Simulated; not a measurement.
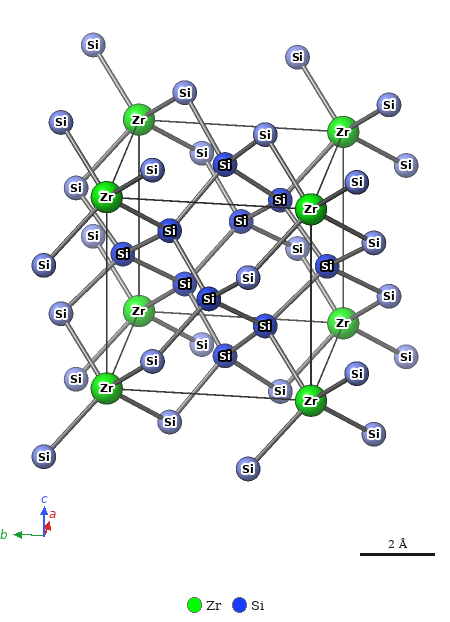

Fig. 1: The input geometry (ball-and-stick view of the cell of the calculation, seen at an oblique angle; neighbours outside the cell are drawn fainter). An atom can appear more than once, as a periodic image. Near neighbours in the periodic cell (some may lie outside the picture): Zr has 4 Si at 2.60 Å; Si has 3 Si at 2.40 Å and 1 Zr at 2.60 Å; Si has 4 Si at 2.40 Å.

## Geometry relaxation of ZrSi₇ (part 1 of 2)

System: ZrSi₇ (P-43m, 8 atoms in the cell).
Method: DFT PBE, scalar-relativistic, plane waves, PAW, no spin polarisation.

It belongs to a series of runs on one base structure; here: cell and atoms relaxed tightly for response.

**Input file**
```yaml
crystal:
  lattice:
    - [5.6503526372, 0.0, 0.0]
    - [0.0, 5.6503526372, 0.0]
    - [0.0, 0.0, 5.6503526372]
  atoms:
    - { symbol: Zr, position: [0.0, 0.0, 0.0] }
    - { symbol: Si, position: [0.2659116153, 0.2659116153, 0.2659116153] }
    - { symbol: Si, position: [0.0, 0.5, 0.5] }
    - { symbol: Si, position: [0.5, 0.5, 0.0] }
    - { symbol: Si, position: [0.5, 0.0, 0.5] }
    - { symbol: Si, position: [0.7340883847, 0.2659116153, 0.7340883847] }
    - { symbol: Si, position: [0.7340883847, 0.7340883847, 0.2659116153] }
    - { symbol: Si, position: [0.2659116153, 0.7340883847, 0.7340883847] }
basis:
  ecutwfc: 420
kpoints:
  mp_grid: { grid: [6, 6, 6] }
hamiltonian:
  xc: pbe
scf:
  occupations: { method: fermi_dirac, width: 0.15 }
output:
  forces: true
  stress: true
  eigenvalues: true
relax:
  adjacent_minimum: "off"
  f_tol: 0.001
  max_steps: 60
  cell: { stress_tol: 0.01 }
```

Command:
```bash
dft run input.yaml --threads 4 --pin off --max-ram 12288MiB --backend cpu --events-out ev --progress --plain --runs-dir out
```

**The program's output**
```
band count auto-derived: 29 (N_el = 40.0; filled up to band 20; 28 by the electrons, moments and atoms)
Engine: dft, aarch64-unknown-linux-gnu
Pseudopotentials: kind: paw
Pseudopotential: Zr, paw, valence charge 12, recommended cutoff 420 eV (normal), Zr.paw
Pseudopotential: Si, paw, valence charge 4, recommended cutoff 420 eV (normal), Si.paw
Functional definition: PBE
  parameter kappa = 0.804
  parameter beta = 0.06672455060314922
  exchange = pbe_x(kappa = kappa, mu = beta*pi^2/3)
  correlation = pbe_c(beta = beta)
Crystal: 8 atoms, lattice volume = 180.396 Å³
Basis set: ecut = 420 eV, 3575 PW (Γ), exchange–correlation on 80×80×80 points (8 copies of the dense FFT grid, shifted against one another)
Bands: 29, of which v1, the nominal top of the filled ones, is band 20 counted from 1 (19 counted from 0)
Symmetry: 24 space group operations
Space group: P-43m (ITA 215), of the structure as read, at distance tolerance 5.7e-5 Å
k-points: 20 of 216 (time reversal used)
Non-local potential: Zr, projectors of the file, l = 0: 3, l = 1: 2, l = 2: 2, l = 3: 2
Non-local potential: Si, projectors of the file, l = 0: 2, l = 1: 2, l = 2: 2
PAW form: soft (Blöchl's): semilocal exchange-correlation on the pseudo side does not see the compensation charge
PAW one-centre angular grid: Zr, 590 points (default); XC on 64 Gauss nodes
PAW one-centre angular grid: Si, 110 points (default); XC on 64 Gauss nodes
Initial density: superposition of atomic densities (neutral atoms: chi_scale 0, normalization atom), corrected by the library's trained network
Initial wavefunctions: pseudopotential atomic-orbital guess
Functional: x = pbe(κ = 0.804, μ = 0.2195149727645171), c = pbe(β = 0.06672455060314922)
SCF iter   1: F=—  HF=-8632.221369 eV  |F-HF|=—  |Δ(HF+E_count)|=         —  Δρ=4.44e-3  dr2=3.01e-2  ethr=1.77e-3  ⟨swp⟩=6.8  Hψ=3033  notcnv=0
preconditioner: auto → Resta (q_TF=auto, 2.123 Å⁻¹)  ε∞=6.7  [insulator: Δε(μ)=0.342 eV  Ē_g=6.534 eV  σ=0.150 eV  W_gap=0.51  n_scr=26 (ndim 8)  ℏωp=15.6 eV  f_vac=0.000  D(μ)=1.53/eV (n_scr^D=6)  ε∞_Penn≈6.7]
SCF iter   2: F=—  HF=-8632.223382 eV  |F-HF|=—  |Δ(HF+E_count)|=   2.01e-3  Δρ=2.48e-3  dr2=8.82e-3  ethr=7.52e-5  ⟨swp⟩=1.1  Hψ=741  notcnv=0
SCF iter   3: F=—  HF=-8632.226189 eV  |F-HF|=—  |Δ(HF+E_count)|=   2.81e-3  Δρ=4.41e-4  dr2=3.74e-4  ethr=2.21e-5  ⟨swp⟩=2.8  Hψ=930  notcnv=0
SCF iter   4: F=—  HF=-8632.226486 eV  |F-HF|=—  |Δ(HF+E_count)|=   2.97e-4  Δρ=1.00e-4  dr2=2.49e-5  ethr=9.36e-7  ⟨swp⟩=2.0  Hψ=824  notcnv=0
SCF iter   5: F=—  HF=-8632.226488 eV  |F-HF|=—  |Δ(HF+E_count)|=   2.17e-6  Δρ=2.61e-5  dr2=1.65e-6  ethr=6.23e-8  ⟨swp⟩=2.0  Hψ=903  notcnv=0
SCF iter   6: F=-8632.226489 eV  HF=-8632.226489 eV  |F-HF|=7.49e-8  |Δ(HF+E_count)|=   1.61e-6  Δρ=5.28e-6  dr2=6.83e-8  ethr=2.50e-10  ⟨swp⟩=4.8  Hψ=2869  notcnv=0
SCF 1 converged in 6 iterations: F = -8632.226489 eV  dr2 = 6.83e-8
  greatest PAW one-centre occupation: 0.996 electrons in one spin orbital (limit 2), on the Zr atom at site 0 (counted from 0), in its partial waves of l = 0
relax step   1: F+E_penalty+E_count = -8632.22648939 eV  Δ(F+E_penalty+E_count) = +0.000e0 eV  max|allowed force component| = 2.438e-3 eV/Å  Δτ_max = 0.0000 Å  P = -0.067 GPa  Ω = 180.396 Å³  (6 SCF iters, dr2 threshold 1.00e-7 eV, accepted)
Crystal: 8 atoms, lattice volume = 180.254 Å³
Initial density: handed on by an earlier stage of this run
Initial wavefunctions: those handed on with the density
iter 1 solved again at ethr=1.67e-8 eV; its pass at ethr=3.10e-3 eV (dr2=6.67e-6 eV) is discarded
SCF iter   1: F=—  HF=-8632.226572 eV  |F-HF|=—  |Δ(HF+E_count)|=         —  Δρ=4.20e-5  dr2=6.68e-6  ethr=1.67e-8  ⟨swp⟩=2.0  Hψ=3114  notcnv=0
preconditioner: auto → Resta (q_TF=auto, 2.123 Å⁻¹)  ε∞=6.7  [insulator: Δε(μ)=0.342 eV  Ē_g=6.537 eV  σ=0.150 eV  W_gap=0.51  n_scr=26 (ndim 8)  ℏωp=15.6 eV  f_vac=0.000  D(μ)=1.48/eV (n_scr^D=6)  ε∞_Penn≈6.7]
SCF iter   2: F=—  HF=-8632.226544 eV  |F-HF|=—  |Δ(HF+E_count)|=   2.75e-5  Δρ=2.41e-5  dr2=2.06e-6  ethr=1.67e-8  ⟨swp⟩=1.1  Hψ=582  notcnv=0
SCF iter   3: F=—  HF=-8632.226544 eV  |F-HF|=—  |Δ(HF+E_count)|=   4.23e-7  Δρ=4.14e-6  dr2=5.36e-8  ethr=5.14e-9  ⟨swp⟩=2.5  Hψ=835  notcnv=0
iter 4 did not close the SCF: its close was put off for the readings that it lacked (scf_convergence_deferred on its scf_iter line)
SCF iter   4: F=-8632.226544 eV  HF=-8632.226544 eV  |F-HF|=2.14e-9  |Δ(HF+E_count)|=   2.42e-8  Δρ=1.12e-6  dr2=2.78e-9  ethr=1.34e-10  ⟨swp⟩=2.4  Hψ=954  notcnv=0
iter 5 did not close the SCF: its close was put off for the readings that it lacked (scf_convergence_deferred on its scf_iter line)
SCF iter   5: F=-8632.226544 eV  HF=-8632.226544 eV  |F-HF|=1.31e-10  |Δ(HF+E_count)|=   2.96e-9  Δρ=2.10e-7  dr2=6.42e-11  ethr=6.94e-12  ⟨swp⟩=2.0  Hψ=907  notcnv=0
SCF iter   6: F=-8632.226544 eV  HF=-8632.226544 eV  |F-HF|=1.82e-12  |Δ(HF+E_count)|=  1.47e-10  Δρ=3.12e-8  dr2=2.09e-12  ethr=1.00e-12  ⟨swp⟩=1.6  Hψ=1570  notcnv=0
SCF 2 converged in 6 iterations: F = -8632.226544 eV  dr2 = 2.09e-12
relax step   2: F+E_penalty+E_count = -8632.22654369 eV  Δ(F+E_penalty+E_count) = -5.430e-5 eV  max|allowed force component| = 1.823e-3 eV/Å  Δτ_max = 0.0002 Å  P = -0.010 GPa  Ω = 180.254 Å³  energy of the carried Pulay correction = +1.665e-5 eV  (6 SCF iters, dr2 threshold 1.11e-8 eV, accepted)
Crystal: 8 atoms, lattice volume = 180.224 Å³
iter 1 solved again at ethr=4.96e-9 eV; its pass at ethr=3.10e-3 eV (dr2=1.98e-6 eV) is discarded
SCF iter   1: F=—  HF=-8632.226576 eV  |F-HF|=—  |Δ(HF+E_count)|=         —  Δρ=2.33e-5  dr2=2.04e-6  ethr=4.96e-9  ⟨swp⟩=2.8  Hψ=3017  notcnv=0
preconditioner: auto → Resta (q_TF=auto, 2.123 Å⁻¹)  ε∞=6.7  [insulator: Δε(μ)=0.342 eV  Ē_g=6.538 eV  σ=0.150 eV  W_gap=0.51  n_scr=26 (ndim 8)  ℏωp=15.6 eV  f_vac=0.000  D(μ)=1.48/eV (n_scr^D=6)  ε∞_Penn≈6.7]
SCF iter   2: F=—  HF=-8632.226549 eV  |F-HF|=—  |Δ(HF+E_count)|=   2.66e-5  Δρ=1.18e-5  dr2=4.70e-7  ethr=4.96e-9  ⟨swp⟩=2.4  Hψ=744  notcnv=0
SCF iter   3: F=—  HF=-8632.226549 eV  |F-HF|=—  |Δ(HF+E_count)|=   8.17e-8  Δρ=1.80e-6  dr2=8.32e-9  ethr=1.17e-9  ⟨swp⟩=2.0  Hψ=666  notcnv=0
SCF iter   4: F=—  HF=-8632.226549 eV  |F-HF|=—  |Δ(HF+E_count)|=  5.46e-12  Δρ=4.29e-7  dr2=4.99e-10  ethr=2.08e-11  ⟨swp⟩=2.1  Hψ=879  notcnv=0
iter 5 did not close the SCF: its close was put off for the readings that it lacked (scf_convergence_deferred on its scf_iter line)
SCF iter   5: F=-8632.226549 eV  HF=-8632.226549 eV  |F-HF|=2.55e-11  |Δ(HF+E_count)|=  3.00e-10  Δρ=1.64e-7  dr2=5.86e-11  ethr=1.25e-12  ⟨swp⟩=2.0  Hψ=930  notcnv=0
SCF iter   6: F=-8632.226549 eV  HF=-8632.226549 eV  |F-HF|=1.82e-12  |Δ(HF+E_count)|=  4.18e-11  Δρ=2.84e-8  dr2=1.67e-12  ethr=1.00e-12  ⟨swp⟩=2.5  Hψ=1696  notcnv=0
SCF 3 converged in 6 iterations: F = -8632.226549 eV  dr2 = 1.67e-12
relax step   3: F+E_penalty+E_count = -8632.22654922 eV  Δ(F+E_penalty+E_count) = -5.534e-6 eV  max|allowed force component| = 1.220e-3 eV/Å  Δτ_max = 0.0004 Å  P = -0.002 GPa  Ω = 180.224 Å³  energy of the carried Pulay correction = +2.018e-5 eV  (6 SCF iters, dr2 threshold 2.70e-10 eV, accepted)
Crystal: 8 atoms, lattice volume = 180.222 Å³
iter 1 solved again at ethr=1.21e-9 eV; its pass at ethr=3.10e-3 eV (dr2=4.86e-7 eV) is discarded
SCF iter   1: F=—  HF=-8632.226576 eV  |F-HF|=—  |Δ(HF+E_count)|=         —  Δρ=9.27e-6  dr2=4.96e-7  ethr=1.21e-9  ⟨swp⟩=2.0  Hψ=2733  notcnv=0
SCF iter   2: F=—  HF=-8632.226550 eV  |F-HF|=—  |Δ(HF+E_count)|=   2.64e-5  Δρ=4.93e-6  dr2=1.22e-7  ethr=1.21e-9  ⟨swp⟩=3.0  Hψ=917  notcnv=0
SCF iter   3: F=—  HF=-8632.226550 eV  |F-HF|=—  |Δ(HF+E_count)|=   1.92e-8  Δρ=6.95e-7  dr2=7.00e-10  ethr=3.04e-10  ⟨swp⟩=2.0  Hψ=723  notcnv=0
SCF iter   4: F=—  HF=-8632.226550 eV  |F-HF|=—  |Δ(HF+E_count)|=  7.28e-12  Δρ=2.88e-7  dr2=1.49e-10  ethr=1.75e-12  ⟨swp⟩=2.1  Hψ=966  notcnv=0
iter 5 did not close the SCF: its close was put off for the readings that it lacked (scf_convergence_deferred on its scf_iter line)
SCF iter   5: F=-8632.226550 eV  HF=-8632.226550 eV  |F-HF|=0.00e0  |Δ(HF+E_count)|=  5.82e-11  Δρ=4.49e-8  dr2=9.26e-12  ethr=1.00e-12  ⟨swp⟩=1.0  Hψ=580  notcnv=0
SCF iter   6: F=-8632.226550 eV  HF=-8632.226550 eV  |F-HF|=1.82e-12  |Δ(HF+E_count)|=  1.82e-12  Δρ=1.78e-8  dr2=5.36e-13  ethr=1.00e-12  ⟨swp⟩=2.5  Hψ=1664  notcnv=0
SCF 4 converged in 6 iterations: F = -8632.226550 eV  dr2 = 5.36e-13
relax step   4: F+E_penalty+E_count = -8632.22655007 eV  Δ(F+E_penalty+E_count) = -8.509e-7 eV  max|allowed force component| = 1.329e-5 eV/Å  Δτ_max = 0.0001 Å  P = +0.000 GPa  Ω = 180.222 Å³  energy of the carried Pulay correction = +2.042e-5 eV  (6 SCF iters, dr2 threshold 9.31e-11 eV, accepted)
Initial wavefunctions: pseudopotential atomic-orbital guess (no wavefunctions were taken with the density)
iter 1 solved again at ethr=3.81e-7 eV; its pass at ethr=3.10e-3 eV (dr2=1.52e-4 eV) is discarded
SCF iter   1: F=—  HF=-8632.226535 eV  |F-HF|=—  |Δ(HF+E_count)|=         —  Δρ=1.91e-6  dr2=4.38e-9  ethr=3.81e-7  ⟨swp⟩=3.0  Hψ=4709  notcnv=0
eigensolver tolerance schedule: the retry pair's looser diagonalisation over-reported the residual by 34785.84 of it (diagonalisation noise at an unbounded share of the residual, at the tolerance the schedule requests for it); recorded, not acted on — ethr = c·dr2/N_el stays at c = 1.0e-1
SCF iter   2: F=—  HF=-8632.226519 eV  |F-HF|=—  |Δ(HF+E_count)|=   1.65e-5  Δρ=9.41e-7  dr2=1.12e-9  ethr=1.09e-11  ⟨swp⟩=3.1  Hψ=1401  notcnv=0
SCF iter   3: F=—  HF=-8632.226519 eV  |F-HF|=—  |Δ(HF+E_count)|=  1.82e-10  Δρ=6.62e-7  dr2=4.94e-10  ethr=2.81e-12  ⟨swp⟩=1.0  Hψ=580  notcnv=0
SCF iter   4: F=—  HF=-8632.226519 eV  |F-HF|=—  |Δ(HF+E_count)|=  3.26e-10  Δρ=6.21e-8  dr2=4.56e-12  ethr=1.23e-12  ⟨swp⟩=2.0  Hψ=896  notcnv=0
iter 5 did not close the SCF: its close was put off for the readings that it lacked (scf_convergence_deferred on its scf_iter line)
SCF iter   5: F=-8632.226519 eV  HF=-8632.226519 eV  |F-HF|=5.46e-12  |Δ(HF+E_count)|=  9.09e-12  Δρ=3.98e-8  dr2=2.60e-12  ethr=1.00e-12  ⟨swp⟩=1.0  Hψ=580  notcnv=0
iter 6 did not close the SCF: its close was put off for the readings that it lacked (scf_convergence_deferred on its scf_iter line)
SCF iter   6: F=-8632.226519 eV  HF=-8632.226519 eV  |F-HF|=0.00e0  |Δ(HF+E_count)|=  5.46e-12  Δρ=1.81e-8  dr2=5.44e-13  ethr=1.00e-12  ⟨swp⟩=1.0  Hψ=580  notcnv=0
iter 7 did not close the SCF: its close was put off for the readings that it lacked (scf_convergence_deferred on its scf_iter line)
SCF iter   7: F=-8632.226519 eV  HF=-8632.226519 eV  |F-HF|=0.00e0  |Δ(HF+E_count)|=  1.82e-12  Δρ=7.63e-9  dr2=9.70e-14  ethr=1.00e-12  ⟨swp⟩=1.0  Hψ=580  notcnv=0
iter 8 did not close the SCF: its close was put off for the readings that it lacked (scf_convergence_deferred on its scf_iter line)
SCF iter   8: F=-8632.226519 eV  HF=-8632.226519 eV  |F-HF|=0.00e0  |Δ(HF+E_count)|=    0.00e0  Δρ=3.31e-9  dr2=1.70e-14  ethr=1.00e-12  ⟨swp⟩=1.0  Hψ=580  notcnv=0
SCF iter   9: F=-8632.226519 eV  HF=-8632.226519 eV  |F-HF|=1.82e-12  |Δ(HF+E_count)|=    0.00e0  Δρ=1.02e-9  dr2=1.48e-15  ethr=1.00e-12  ⟨swp⟩=2.0  Hψ=1643  notcnv=0
SCF 5 converged in 9 iterations: F = -8632.226519 eV  dr2 = 1.48e-15
relax step   5: F+E_penalty+E_count = -8632.22651898 eV  Δ(F+E_penalty+E_count) = +3.110e-5 eV  max|allowed force component| = 1.367e-5 eV/Å  Δτ_max = 0.0000 Å  P = -0.000 GPa  Ω = 180.222 Å³  stress off target by 7.27e-6 GPa  SCF on the basis re-selected at this cell (its energy is not comparable with the rows above)  (9 SCF iters)
```

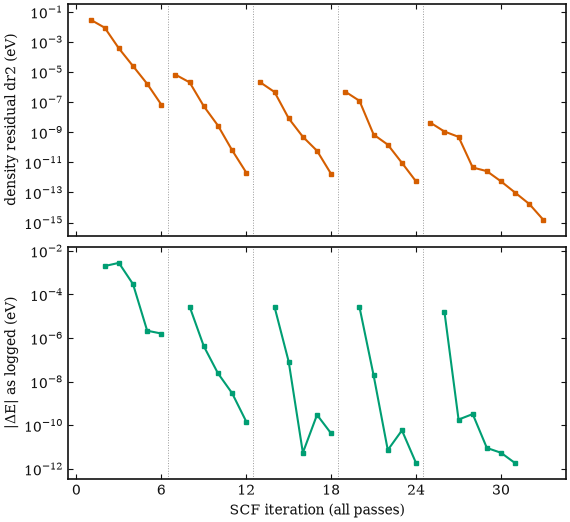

Fig. 2: Convergence of the self-consistent field: density residual dr2 and size of the energy change against the SCF iteration. The dotted lines part the SCF passes of the relaxation: geometry steps, rejected trials and re-solves on a re-selected basis. The 5 passes take 6 to 9 iterations each, 33 in all.

Cost: the PBE cell relaxation behind this (8 atoms in its input) took 13 s of wall time on 4 threads of Arm Neoverse V2, with a peak memory of 0.5 GiB. The host was shared with other jobs. The program was a development build.
